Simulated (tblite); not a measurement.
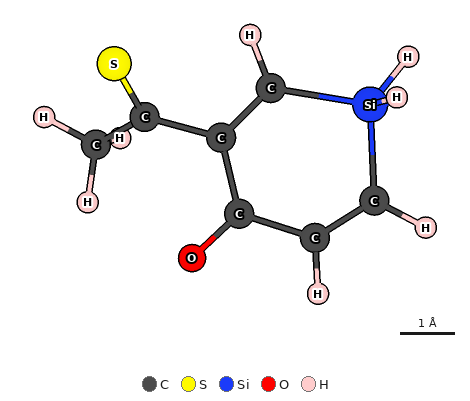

Figure 1. The structure as given in the input (ball-and-stick view, seen at a tilt).

## Frequency calculation, with input and output: C7H8OSSi

The run: frequency calculation of C7H8OSSi, SMILES CC(=S)C1=C[SiH2]C=CC1=O. Method and program: GFN2-xTB harmonic vibrations, gas phase (tblite 0.8.0).

It belongs to a series of runs on one base structure; here: CH2 replaced by C=O.

Input
```
{"job": {"kind": "ir", "xc": "GFN2-xTB", "basis": "xTB"}, "charge": 0, "multiplicity": 1}
C      2.854079     0.335512    -0.058138
C      1.814334    -0.589672     0.454251
S      2.227294    -1.927695     1.299070
C      0.394889    -0.303695     0.203722
C     -0.434550    -1.326995    -0.071077
Si    -2.270287    -1.164596    -0.393417
C     -2.472735     0.696651    -0.286843
C     -1.448853     1.497063     0.009119
C     -0.052074     1.120146     0.301214
O      0.716509     2.002172     0.643530
H      2.668676     0.585538    -1.103024
H      3.841963    -0.104037     0.053428
H      2.806372     1.269733     0.505095
H      0.017497    -2.311806    -0.102103
H     -2.601899    -1.654908    -1.734425
H     -3.047324    -1.840859     0.647224
H     -3.439150     1.151885    -0.459563
H     -1.583500     2.571881     0.080281
```

The first line tells a small driver script what to run in tblite; the rest is the geometry in Å.

Machine: 1 CPU thread, shared host.

Launched with:
```bash
OMP_NUM_THREADS=1 python <driver script> task.json out
```

Output
```
mode    cm-1     km/mol
  1     -23.9      0.68
  2      47.9      6.40
  3     106.0      1.14
  4     136.6      1.15
  5     194.7      4.42
  6     221.4      1.64
  7     255.7      0.25
  8     288.9      3.64
  9     322.0     21.11
 10     368.2      0.71
 11     420.7      8.64
 12     445.7     14.79
 13     501.6     49.40
 14     526.9      4.46
 15     539.7     33.13
 16     577.2     13.47
 17     649.2     28.25
 18     654.0     82.28
 19     703.8     15.24
 20     754.9    180.26
 21     768.2    115.76
 22     779.6     10.90
 23     836.7    110.46
 24     847.7     70.60
 25     883.2     31.68
 26     960.2      0.90
 27     965.8     11.17
 28     994.0      3.96
 29    1103.6     35.50
 30    1213.2     90.85
 31    1221.2     52.76
 32    1229.7     30.31
 33    1295.6     87.73
 34    1329.0      2.95
 35    1369.7     42.11
 36    1431.2     15.78
 37    1452.9      7.43
 38    1590.5     17.58
 39    1643.2     42.79
 40    1664.0    247.18
 41    2241.7    318.00
 42    2256.0    191.72
 43    2980.1     12.94
 44    3004.1      5.45
 45    3025.3     19.24
 46    3027.5     11.76
 47    3047.0     18.91
 48    3047.9     43.37
```

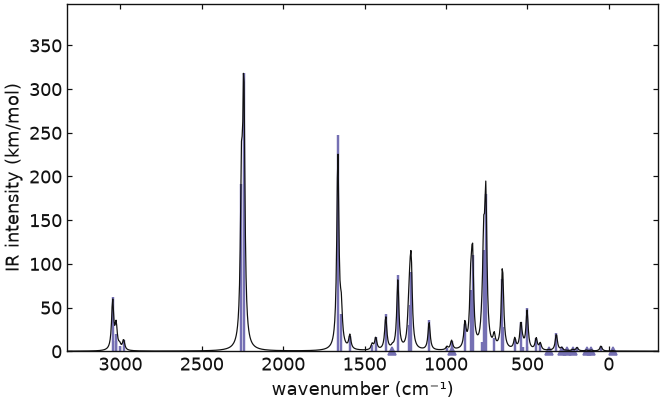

Figure 2. Harmonic infrared spectrum, unscaled: sticks (degenerate modes added up, dark ones marked on the axis) with a Lorentzian envelope of 16 cm⁻¹ full width, scaled to the tallest stick; imaginary modes are drawn at negative wavenumbers. 48 modes from 24i to 3048 cm⁻¹, 1 imaginary beyond 8i (24i cm⁻¹): not a clean minimum; so soft a mode can be a shallow saddle, an incomplete relaxation or noise of the force constants. The strongest line is at 2242 cm⁻¹ (318 km/mol).

Summary

- outcome: converged
- total energy: −762.4186 eV
- zero-point energy: 77.0880 kcal/mol
- wall time: 1 s
- peak memory: 0.18 GiB

Hardware used: one thread of Arm Neoverse V1. The machine was shared with other jobs.
